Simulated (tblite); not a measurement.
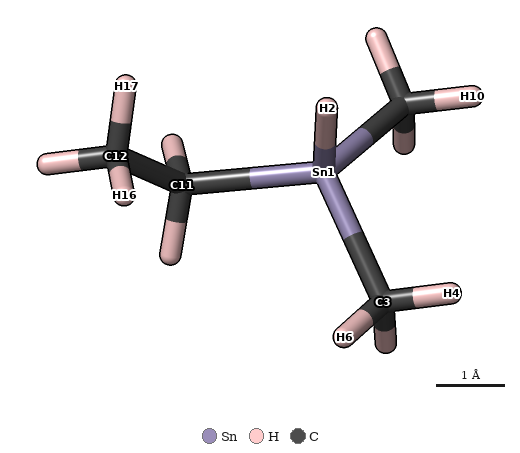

**Figure 1.** The structure as given in the input (stick view, seen at a tilt; atoms are numbered from 1 in the order of the input). Sticks mark near contacts. Bond lengths as drawn: C–C 1.52 Å, C–H 1.08 to 1.09 Å, C–Sn 2.18 to 2.21 Å and H–Sn 1.70 Å.

**Single-point calculation, with input and output: C₄H₁₂Sn**

C₄H₁₂Sn, computed with GFN2-xTB, R-SCC (tblite 0.8.0).

The geometry comes from this level: GFN2-xTB.

Input file (script.py):
```python
"""GFN2-xTB single point with ASE"""
import json
import numpy as np
from ase import Atoms
from ase.units import Bohr
from tblite.ase import TBLite
from ase.units import kcal, mol as mol_
from ase.units import Debye

atoms = Atoms(["Sn", "H", "C", "H", "H", "H", "C", "H", "H", "H", "C", "C", "H", "H", "H", "H", "H"], positions=Bohr * np.array([
    [0.443103, 1.053503, 0.550458],
    [0.481313, 1.100388, 3.762539],
    [4.357784, 1.096419, -0.761295],
    [5.341935, 2.730390, -0.017858],
    [4.402797, 1.185935, -2.808416],
    [5.350797, -0.590936, -0.160702],
    [-1.493847, 4.460358, -0.747689],
    [-3.423844, 4.505542, -0.065366],
    [-1.523970, 4.509548, -2.795944],
    [-0.524871, 6.132237, -0.071847],
    [-1.548120, -2.402862, -0.656793],
    [-1.931905, -4.302339, 1.452141],
    [-0.462208, -3.256962, -2.181840],
    [-3.368947, -1.854728, -1.440916],
    [-2.908704, -5.965298, 0.732874],
    [-0.133528, -4.902762, 2.241234],
    [-3.057785, -3.498412, 2.969421],
]))
start = atoms.get_positions()

atoms.calc = TBLite(method="GFN2-xTB", charge=0, accuracy=30)
print(f"Energy: {atoms.get_potential_energy() / (kcal / mol_):.6f} kcal/mol")
print(f"Dipole: {np.linalg.norm(atoms.get_dipole_moment()) / Debye:.4f} D")
for a, q in zip(atoms, atoms.get_charges()):
    print(f"{a.symbol}{a.index + 1} {q:+.4f}")
json.dump(dict(energy=atoms.get_potential_energy(), forces=atoms.get_forces().tolist(), dipole=atoms.get_dipole_moment().tolist(), charges=atoms.get_charges().tolist(),
               symbols=atoms.get_chemical_symbols(), start=start.tolist(), final=atoms.positions.tolist()), open("results.json", "w"))
```

Hardware: 1 thread of Intel Xeon (Sapphire Rapids), 64 GiB of memory available, shared host.

Run as:
```bash
python script.py
```

The program's output:
```
------------------------------------------------------------
  cycle        total energy    energy error   density error
------------------------------------------------------------
      1     -16.58739307473  -1.6807907E+01   2.9670438E-01
      2     -16.40484722094   1.8254585E-01   1.8644843E-01
      3     -16.60407614727  -1.9922893E-01   2.1396019E-01
      4     -16.71131690199  -1.0724075E-01   4.7263133E-02
      5     -16.71684042150  -5.5235195E-03   1.4105784E-02
      6     -16.71721856807  -3.7814657E-04   3.7694957E-03
      7     -16.71726091583  -4.2347764E-05   2.5228015E-03
      8     -16.71727032165  -9.4058193E-06   4.4566294E-04
------------------------------------------------------------

 total:                                   0.007 sec
Energy: -10490.245504 kcal/mol
Dipole: 1.2511 D
Sn1 +0.0895
H2 -0.0147
C3 -0.1388
H4 +0.0386
H5 +0.0423
H6 +0.0418
C7 -0.1392
H8 +0.0414
H9 +0.0414
H10 +0.0371
C11 -0.0840
C12 -0.0965
H13 +0.0254
H14 +0.0245
H15 +0.0314
H16 +0.0290
H17 +0.0311
```

Key numbers:

- outcome: converged
- total energy: −16.717270 hartree
- largest force: 0.012 eV/Å
- dipole moment: 1.25 D
- peak memory: 0.069 GiB

Remarks:

Settings chosen away from the usual ones: accuracy. These settings are looser than, or depart from, a standard set-up, so the numbers are not reference values for this system.

Timing: the tblite run behind this (17 atoms in its input) took 0.16 s of wall time on one thread of Intel Xeon Platinum 8488C (Sapphire Rapids). The machine was shared with other jobs.
